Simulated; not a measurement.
# Band-structure calculation, with input and output: Rb$_{2}$GeBr$_{6}$

System: Rb$_{2}$GeBr$_{6}$ (P-3m1, 9 atoms in the cell).
Method: DFT PBE, scalar-relativistic, plane waves, PAW, no spin polarisation.

The structure was made by a generator, so it may or may not be a known phase.

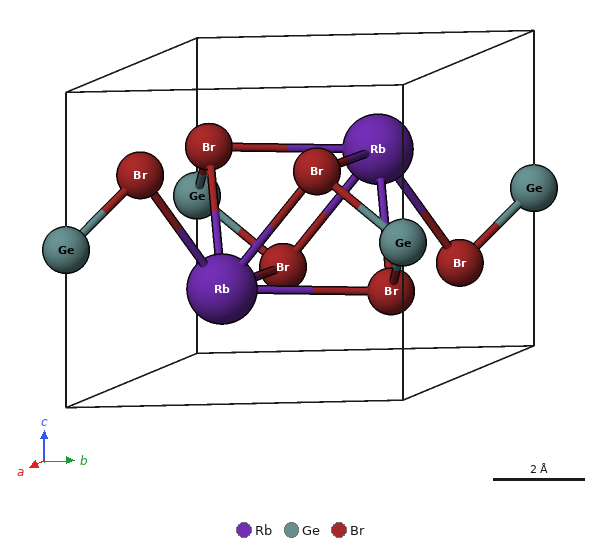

Figure 1. The structure (ball-and-stick view of the cell of the calculation, seen slightly off an axis). An atom can appear more than once, as a periodic image.

## Input
```yaml
crystal:
  lattice:
    - [7.517381498, 0.0, 0.0]
    - [-3.758690749, 6.5102433472, 0.0]
    - [0.0, 0.0, 7.085100707]
  atoms:
    - { symbol: Rb, position: [0.3333333333, 0.6666666667, 0.6890223263] }
    - { symbol: Rb, position: [0.6666666667, 0.3333333333, 0.3109776737] }
    - { symbol: Ge, position: [0.0, 0.0, 0.5] }
    - { symbol: Br, position: [0.8415411867, 0.6830823734, 0.705834692] }
    - { symbol: Br, position: [0.3169176266, 0.1584588133, 0.705834692] }
    - { symbol: Br, position: [0.8415411867, 0.1584588133, 0.705834692] }
    - { symbol: Br, position: [0.1584588133, 0.3169176266, 0.294165308] }
    - { symbol: Br, position: [0.6830823734, 0.8415411867, 0.294165308] }
    - { symbol: Br, position: [0.1584588133, 0.8415411867, 0.294165308] }
basis:
  ecutwfc: 420
kpoints:
  mp_grid: { grid: [6, 6, 4] }
  band_path:
    path:
      - [[0.0, 0.0, 0.0], [0.5, 0.0, 0.0], [0.33333333, 0.33333333, 0.0], [0.0, 0.0, 0.0], [0.0, 0.0, 0.5], [0.5, 0.0, 0.5], [0.33333333, 0.33333333, 0.5], [0.0, 0.0, 0.5]]
      - [[0.5, 0.0, 0.5], [0.5, 0.0, 0.0]]
      - [[0.33333333, 0.33333333, 0.5], [0.33333333, 0.33333333, 0.0]]
    npoints: 14
hamiltonian:
  xc: pbe
scf:
  occupations: { method: gaussian, width: 0.02 }
  n_extra_bands: 22
output:
  forces: true
  stress: true
  eigenvalues: true
  populations: true
  dos: { projected: true, de: 0.02, nscf_kmesh: { grid: [9, 9, 6] } }
  bader: true
```

Run on 1 thread of Intel Xeon @ 2.50GHz (Skylake/Cascade Lake), 189 GiB of memory available, shared host.

Command:
```bash
dft run input.yaml --threads 1 --pin off --max-ram 2560MiB --backend cpu --events-out ev --progress --plain --runs-dir out
```

## The program's output
```
scf.n_extra_bands = 22 over 37 filled bands (N_el = 74.0): the run solves 59 bands
Engine: dft, x86_64-unknown-linux-gnu
Pseudopotentials: kind: paw
Pseudopotential: Rb, paw, valence charge 9, recommended cutoff 420 eV (normal), Rb.paw
Pseudopotential: Ge, paw, valence charge 14, recommended cutoff 420 eV (normal), Ge.paw
Pseudopotential: Br, paw, valence charge 7, recommended cutoff 420 eV (normal), Br.paw
Functional definition: PBE
  parameter kappa = 0.804
  parameter beta = 0.06672455060314922
  exchange = pbe_x(kappa = kappa, mu = beta*pi^2/3)
  correlation = pbe_c(beta = beta)
Crystal: 9 atoms, lattice volume = 346.745 Å³
Basis set: ecut = 420 eV, 6827 PW (Γ), exchange–correlation on 108×108×96 points (8 copies of the dense FFT grid, shifted against one another)
Bands: 59, of which v1, the nominal top of the filled ones, is band 37 counted from 1 (36 counted from 0)
Symmetry: 12 space group operations
Space group: P-3m1 (ITA 164), of the structure as read, at distance tolerance 7.0e-5 Å
k-points: 24 of 144
Non-local potential: Rb, projectors of the file, l = 0: 3, l = 1: 2, l = 2: 2
Non-local potential: Ge, projectors of the file, l = 0: 2, l = 1: 2, l = 2: 3, l = 3: 1
Non-local potential: Br, projectors of the file, l = 0: 2, l = 1: 2, l = 2: 2
PAW form: soft (Blöchl's): semilocal exchange-correlation on the pseudo side does not see the compensation charge
PAW one-centre angular grid: Rb, 110 points (default); XC on 64 Gauss nodes
PAW one-centre angular grid: Ge, 590 points (default); XC on 64 Gauss nodes
PAW one-centre angular grid: Br, 110 points (default); XC on 64 Gauss nodes
Initial density: superposition of atomic densities (neutral atoms: chi_scale 0, normalization atom), corrected by the library's trained network
Initial wavefunctions: pseudopotential atomic-orbital guess
Functional: x = pbe(κ = 0.804, μ = 0.2195149727645171), c = pbe(β = 0.06672455060314922)
SCF iter   1: F=—  HF=-27538.341467 eV  |F-HF|=—  |Δ(HF+E_count)|=         —  Δρ=7.67e-4  dr2=4.11e-3  ethr=1.77e-3  ⟨swp⟩=7.9  Hψ=7584  notcnv=0  defer=183
preconditioner: auto → Resta (q_TF=auto, 2.109 Å⁻¹)  ε∞=2.4  [insulator: Δε(μ)=0.955 eV  Ē_g=12.923 eV  σ=0.020 eV  W_gap=1.00  n_scr=58 (ndim 8)  ℏωp=15.4 eV  f_vac=0.155  D(μ)=0.00/eV (n_scr^D=0)  ε∞_Penn≈2.4]
SCF iter   2: F=—  HF=-27538.344522 eV  |F-HF|=—  |Δ(HF+E_count)|=   3.06e-3  Δρ=4.61e-4  dr2=7.74e-4  ethr=5.55e-6  ⟨swp⟩=3.0  Hψ=3076  notcnv=0  defer=392
SCF iter   3: F=—  HF=-27538.344600 eV  |F-HF|=—  |Δ(HF+E_count)|=   7.75e-5  Δρ=2.41e-4  dr2=1.42e-4  ethr=1.05e-6  ⟨swp⟩=2.0  Hψ=1379  notcnv=0  defer=392
SCF iter   4: F=—  HF=-27538.344738 eV  |F-HF|=—  |Δ(HF+E_count)|=   1.38e-4  Δρ=4.14e-5  dr2=6.85e-6  ethr=1.92e-7  ⟨swp⟩=2.0  Hψ=1887  notcnv=0  defer=392
SCF iter   5: F=—  HF=-27538.344780 eV  |F-HF|=—  |Δ(HF+E_count)|=   4.22e-5  Δρ=1.99e-5  dr2=2.68e-6  ethr=9.26e-9  ⟨swp⟩=2.0  Hψ=1756  notcnv=0  defer=392
SCF iter   6: F=—  HF=-27538.344781 eV  |F-HF|=—  |Δ(HF+E_count)|=   7.77e-7  Δρ=7.51e-6  dr2=2.46e-7  ethr=3.63e-9  ⟨swp⟩=2.1  Hψ=1728  notcnv=0  defer=392
SCF iter   7: F=-27538.344781 eV  HF=-27538.344781 eV  |F-HF|=1.22e-8  |Δ(HF+E_count)|=   3.14e-7  Δρ=1.82e-6  dr2=2.13e-8  ethr=1.35e-10  ⟨swp⟩=15.0  Hψ=9150  notcnv=0
SCF 1 converged in 7 iterations: F = -27538.344781 eV  dr2 = 2.13e-8
  greatest PAW one-centre occupation: 0.999 electrons in one spin orbital (limit 2), on the Ge atom at site 2 (counted from 0), in its partial waves of l = 2
NSCF: frozen V_eff on 129 k-points
NSCF: frozen V_eff on 62 k-points
SCF converged after 7 iterations
Free energy (F): -27538.344781 eV
Harris-Foulkes:  -27538.344781 eV  (|F-HF|=1.22e-8)
Internal energy: -27538.344781 eV  (E = F + TS)
E sigma→0 (E₀):  -27538.344781 eV
Fermi energy:    1.790027 eV
--- Per-component energies (eV) ---
  E_band       = -581.039652
  E_kinetic    = 1294.095842
  E_local      = -6708.650914  (includes V_loc(G=0)·N_el)
  E_nonlocal   = 1187.902536
  E_hartree    = 2531.609457
  E_xc         = -1921.215273
  E_vxc        = -956.632453  (∫ρ·V_xc dr)
  E_paw        = -20738.689054  (= ΣΔE_a)
  E_vpaw       = -460.967240  (= ΣTr[D̂ρ^β])
  E_aug_tail   = 0.000270  (compensation charges beyond the density's cutoff)
  E_ewald      = -3183.397644
  E_smearing   = -0.000000  (= −TS)
  E_closure    = 0.000000  (closes the sum)
  Σ components = -27538.344781   (vs F -27538.344781, Δ=0.00e0)
--- Forces (eV/Å), atoms counted from 1 ---
  atom   1  Rb     0.00000000     0.00000000     0.00229698
  atom   2  Rb     0.00000000    -0.00000000    -0.00229698
  atom   3  Ge     0.00000000     0.00000000     0.00000000
  atom   4  Br    -0.00000000     0.00004550     0.00000494
  atom   5  Br    -0.00003941    -0.00002275     0.00000494
  atom   6  Br     0.00003941    -0.00002275     0.00000494
  atom   7  Br     0.00000000    -0.00004550    -0.00000494
  atom   8  Br     0.00003941     0.00002275    -0.00000494
  atom   9  Br    -0.00003941     0.00002275    -0.00000494
  max |Σ_I F_I| component: 5.78e-18 eV/Å
--- Stress (GPa, compression-positive) ---
        0.003654       0.000000      -0.000000
        0.000000       0.003654       0.000000
       -0.000000       0.000000       0.007914
  P = ⅓ Tr σ = 0.0051 GPa (0.051 kbar)
--- Band table (eV; the first three rows and the last of 24) ---
  k-point 0: bands = ["-23.8648", "-23.8626", "-23.2676", "-23.2676", "-23.2381", "-23.2381", "-23.2339", "-12.7878", "-12.0047", "-11.9464", "-11.9464", "-11.6376", "-11.6376", "-7.9867", "-7.9693", "-7.9693", "-7.9602", "-7.9379", "-7.9379", "-6.1374", "-2.2164", "-1.9512", "-1.9512", "-0.7350", "-0.5750", "-0.5750", "0.3095", "0.3095", "0.4061", "0.4061", "0.6919", "0.7289", "0.9254", "0.9254", "1.2861", "1.2861", "1.3100", "2.2698", "5.9434", "6.0059", "6.9439", "6.9439", "7.4502", "7.8765", "7.8765", "8.2763", "8.2763", "8.6373", "9.0184", "9.0325", "9.0325", "9.7036", "10.0525", "10.0525", "10.2693", "10.5278", "10.9850", "10.9850", "11.5545"]
  k-point 1: bands = ["-23.8648", "-23.8627", "-23.2676", "-23.2676", "-23.2381", "-23.2381", "-23.2339", "-12.7801", "-12.0171", "-11.9415", "-11.9415", "-11.6427", "-11.6427", "-7.9844", "-7.9691", "-7.9691", "-7.9607", "-7.9394", "-7.9394", "-6.1237", "-2.2210", "-1.9617", "-1.9617", "-0.6290", "-0.5992", "-0.5992", "0.3186", "0.3186", "0.4786", "0.4786", "0.4912", "0.7106", "0.9159", "0.9159", "1.2857", "1.2976", "1.2976", "2.3512", "5.8595", "6.4684", "6.7324", "6.7324", "7.2966", "7.8653", "7.8653", "8.4643", "8.4643", "8.6852", "8.8819", "9.2052", "9.2052", "9.2652", "9.4713", "9.4713", "9.6711", "11.3540", "11.3540", "11.4377", "11.4377"]
  k-point 2: bands = ["-23.8647", "-23.8627", "-23.2676", "-23.2676", "-23.2381", "-23.2381", "-23.2339", "-12.7720", "-12.0297", "-11.9365", "-11.9365", "-11.6479", "-11.6479", "-7.9823", "-7.9689", "-7.9689", "-7.9612", "-7.9410", "-7.9410", "-6.1098", "-2.2254", "-1.9716", "-1.9716", "-0.6272", "-0.6272", "-0.4780", "0.2284", "0.3757", "0.3757", "0.5088", "0.5088", "0.7309", "0.9104", "0.9104", "1.2598", "1.3010", "1.3010", "2.4140", "5.8941", "6.6193", "6.6193", "6.8942", "7.1760", "7.7688", "7.7688", "8.5527", "8.6848", "8.6848", "8.7414", "8.8312", "8.8312", "8.8455", "9.6355", "9.6355", "9.6782", "11.2586", "11.2586", "11.8371", "11.8371"]
  k-point 23: bands = ["-23.8637", "-23.8637", "-23.2676", "-23.2676", "-23.2381", "-23.2381", "-23.2339", "-12.7158", "-12.0008", "-12.0008", "-11.9423", "-11.6877", "-11.6877", "-7.9659", "-7.9659", "-7.9387", "-7.9307", "-7.9307", "-7.9300", "-5.9708", "-2.0271", "-2.0271", "-1.8198", "-0.6352", "-0.6352", "-0.2060", "0.0019", "0.0019", "0.2854", "0.4421", "0.4421", "0.4466", "0.6475", "0.6475", "0.8337", "1.0677", "1.0677", "3.1118", "6.4638", "6.4638", "7.2978", "7.8230", "7.8230", "8.3300", "8.7240", "8.7240", "9.0363", "9.2619", "9.2619", "9.3829", "9.5056", "9.8732", "9.8732", "10.1428", "10.4223", "10.4399", "10.4399", "10.6113", "10.6113"]
--- Löwdin populations: 9 sites ---
  site symbol       q [e]
     0     Rb      8.2631
     1     Rb      8.2631
     2     Ge     13.4758
     3     Br      7.2880
     4     Br      7.2880
     5     Br      7.2880
     6     Br      7.2880
     7     Br      7.2880
     8     Br      7.2880
  spilling = 0.003649 (of n_electrons = 74.000000)
--- Bader charges: 9 sites ---
  site symbol  charge [e]  shift [e]
     0     Rb      0.8690     0.0000
     1     Rb      0.8690     0.0000
     2     Ge      1.3789     0.0025
     3     Br     -0.5195     0.0004
     4     Br     -0.5195     0.0004
     5     Br     -0.5195     0.0004
     6     Br     -0.5195     0.0004
     7     Br     -0.5195     0.0004
     8     Br     -0.5195     0.0004
  estimated error of the sums over rays = 1.3e-4 e
```

## File bader_charges.tsv
```
# site	symbol	x_ang	y_ang	z_ang	partial_charge_e	electrons	volume_ang3	relative_density_drop	shared_charge_e	partial_wave_shift_e
# quadrature_error_electrons = 1.3e-4
0	Rb	0.0000	4.3402	4.8818	0.86897	36.13103	30.28	-	0.86897	0.00000
1	Rb	3.7587	2.1701	2.2033	0.86897	36.13103	30.28	-	0.86897	0.00000
2	Ge	0.0000	0.0000	3.5426	1.37886	30.62114	12.05	-	1.37886	0.00251
3	Br	3.7587	4.4470	5.0009	-0.51947	35.51947	40.42	-	-0.51947	0.00042
4	Br	1.7868	1.0316	5.0009	-0.51947	35.51947	40.42	-	-0.51947	0.00042
5	Br	5.7306	1.0316	5.0009	-0.51946	35.51946	40.42	-	-0.51946	0.00042
6	Br	0.0000	2.0632	2.0842	-0.51947	35.51947	40.42	-	-0.51947	0.00042
7	Br	1.9719	5.4786	2.0842	-0.51947	35.51947	40.42	-	-0.51947	0.00042
8	Br	-1.9719	5.4786	2.0842	-0.51946	35.51946	40.42	-	-0.51946	0.00042
```

## File populations.tsv
```
# site	symbol	l	j	q
# orbitals = lowdin
# n_electrons = 74.000000
# spilling = 0.003649
0	Rb	0_4S	-	1.996799
0	Rb	0_5S	-	0.271207
0	Rb	1_4P	-	5.995116
1	Rb	0_4S	-	1.996799
1	Rb	0_5S	-	0.271207
1	Rb	1_4P	-	5.995116
2	Ge	0_4S	-	1.326927
2	Ge	1_4P	-	2.149148
2	Ge	2_3D	-	9.999728
3	Br	0_4S	-	1.892991
3	Br	1_4P	-	5.394996
4	Br	0_4S	-	1.892991
4	Br	1_4P	-	5.394996
5	Br	0_4S	-	1.892991
5	Br	1_4P	-	5.394996
6	Br	0_4S	-	1.892991
6	Br	1_4P	-	5.394996
7	Br	0_4S	-	1.892991
7	Br	1_4P	-	5.394996
8	Br	0_4S	-	1.892991
8	Br	1_4P	-	5.394996
```

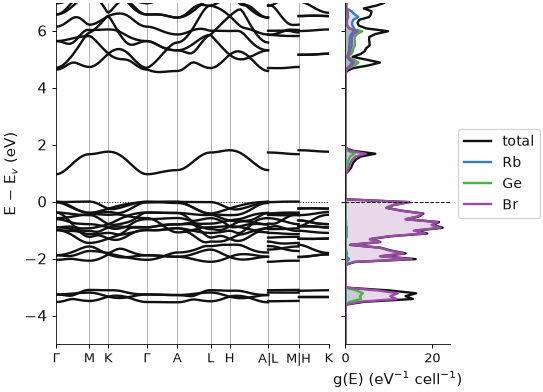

Figure 2. Band structure along Γ–M–K–Γ–A–L–H–A|L–M|H–K and density of states (projected on Löwdin-orthogonalised atomic shells), with energies from the valence-band top. There is a gap of 0.96 eV on this path, direct, at Γ.

## Results in brief

| quantity | value |
| --- | --- |
| outcome | converged |
| space group (tolerance 0.01 Å) | P-3m1 (164) |
| electrons treated | 74 |
| free energy | −27538.3448 eV |
| Fermi energy | 1.790 eV |
| gap on the k-point mesh | 0.96 eV |
| gap on the band path | 0.96 eV |
| pressure | 0.01 GPa |
| largest force (length of the vector) | 0.002 eV/Å |
| wall time | 6.7 min |
| peak memory | 1.5 GiB |
